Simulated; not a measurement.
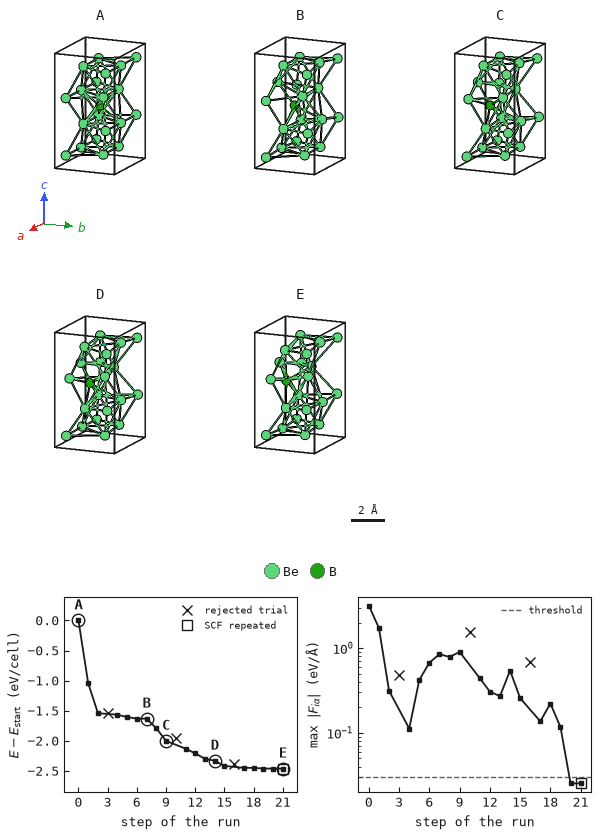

Frames of a relaxation of a defect cell of composition Be16B, marked on the history of the run. A ball-and-stick model of the cell of the calculation (origin shifted), seen slightly off an axis.

It is an interstitial B in hcp Be. The run was meant to prepare an end point of a later path (interstitial hop) calculation, from a guessed geometry; whether the relaxed structure still is that end point isn't judged here.

Level of theory: DFT PBE, scalar-relativistic, plane waves, PAW.

Input
```yaml
crystal:
  lattice:
    - [-2.29, -3.966396, 0.0]
    - [3.435, -1.983198, 0.0]
    - [0.0, 0.0, 7.17686]
  atoms:
    - { symbol: Be, position: [0.75000007, 0.50000004, 0.0] }
    - { symbol: Be, position: [0.50000004, 0.33333336, 0.25] }
    - { symbol: Be, position: [0.75000007, 0.50000004, 0.5] }
    - { symbol: Be, position: [0.50000004, 0.33333336, 0.75] }
    - { symbol: Be, position: [0.50000003, 2.0e-08, 0.0] }
    - { symbol: Be, position: [0.25000004, 0.83333336, 0.25] }
    - { symbol: Be, position: [0.50000003, 2.0e-08, 0.5] }
    - { symbol: Be, position: [0.25000004, 0.83333336, 0.75] }
    - { symbol: Be, position: [0.25000003, 0.50000002, 0.0] }
    - { symbol: Be, position: [1.0e-08, 0.33333334, 0.25] }
    - { symbol: Be, position: [0.25000003, 0.50000002, 0.5] }
    - { symbol: Be, position: [1.0e-08, 0.33333334, 0.75] }
    - { symbol: Be, position: [0.0, 0.0, 0.0] }
    - { symbol: Be, position: [0.75000008, 0.83333338, 0.25] }
    - { symbol: Be, position: [0.0, 0.0, 0.5] }
    - { symbol: Be, position: [0.75000008, 0.83333338, 0.75] }
    - { symbol: B, position: [0.75190286, 0.15047788, 0.12878355] }
basis:
  ecutwfc: 420.0
kpoints:
  mp_grid: { grid: [5, 5, 3] }
hamiltonian:
  xc: pbe
scf:
  occupations: { method: gaussian, width: 0.1 }
  lower_state_search: "off"
relax:
  f_tol: 0.03
  max_steps: 60
  adjacent_minimum: "off"
```

Launched with:
```bash
dft run input.yaml --threads 1 --pin off --max-ram 3072MiB --backend cpu --events-out ev --progress --plain --runs-dir out
```

Q: What happens along the run?

A: The largest moves, 0.89 Å, are those of Be14 and B17. B17 goes roughly along [2 −3 1]. Largest moves by element: B 0.89 Å, Be 0.89 Å. The lattice vectors keep their values. Some distances before and after: Be13–Be14 2.229 → 3.387 Å, Be6–B17 2.747 → 1.739 Å, Be10–Be14 2.290 → 3.297 Å, Be1–B17 1.666 → 2.579 Å. New near contacts form: Be6–B17 (2.75 → 1.74 Å). Near contacts open: Be1–B17 (1.67 → 2.58 Å). Among the angles between lasting bonds that change: Be5–B17–Be10 175.0° → 112.1°, Be13–B17–Be14 91.5° → 149.3°, Be2–B17–Be13 175.1° → 124.7°. After 17 accepted moves (21 points after the start) the energy has fallen by 2.461 eV per cell of the calculation. Largest force component: 3.2 eV/Å at the start, 0.025 eV/Å at the end. The line search rejected the trial steps at points 3, 10, 16 of the run, counted from 0. 1 step only repeated the SCF at the same geometry. From step 0 to 7: Be14 moves most (0.53 Å), energy −1.632 eV per cell of the calculation. From step 7 to 9: Be6 moves most (0.37 Å), energy −0.369 eV per cell of the calculation. From step 9 to 14: Be14 moves most (0.54 Å), energy −0.330 eV per cell of the calculation. From step 14 to 21: Be and B atoms move most (0.28 Å), energy −0.131 eV per cell of the calculation.

Limits of the set-up: the periodic images lie only 4.0 Å apart, so the values are limited by the cell's size.

The PBE relaxation behind this (17 atoms in its input) took 2.5 min of wall time on one thread of Intel Xeon Platinum 8488C (Sapphire Rapids), with a peak memory of 0.47 GiB. The host was shared with other jobs. The program was a development build.
